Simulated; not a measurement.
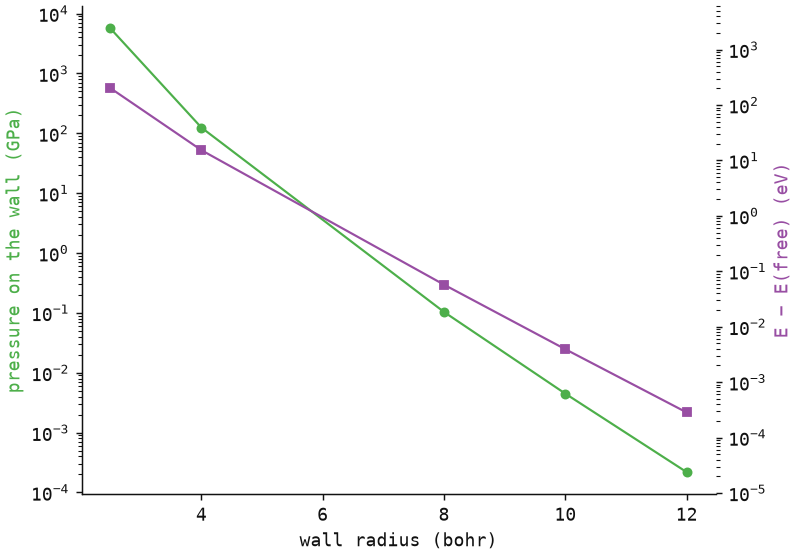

Atomic hassium (Hs); electrons: [Rn] 5f14 6d6 7s2 (high spin). It is put inside a hard spherical wall of varying radius. The calculation used the in-house radial solver at this level: scalar-relativistic Kohn-Sham, PBE, spin-polarised, spherical densities, point nucleus. The plot shows the pressure on the wall (left axis) and the energy above the free species (right axis).

Read the pressure and the energy cost of confinement.

The pressure grows from 0.00022 GPa at 12 bohr through 0.10 GPa at 8 bohr to 5600 GPa at 2.5 bohr, and the energy above the free species from 0.000283 eV through 0.0572 eV to 201.0 eV. The pressure is −dE/dV with V = 4πR³/3.

Timing: 7 timed runs behind this took 0.37 to 0.43 s of wall time each (median 0.41 s), on one thread (processor not recorded).
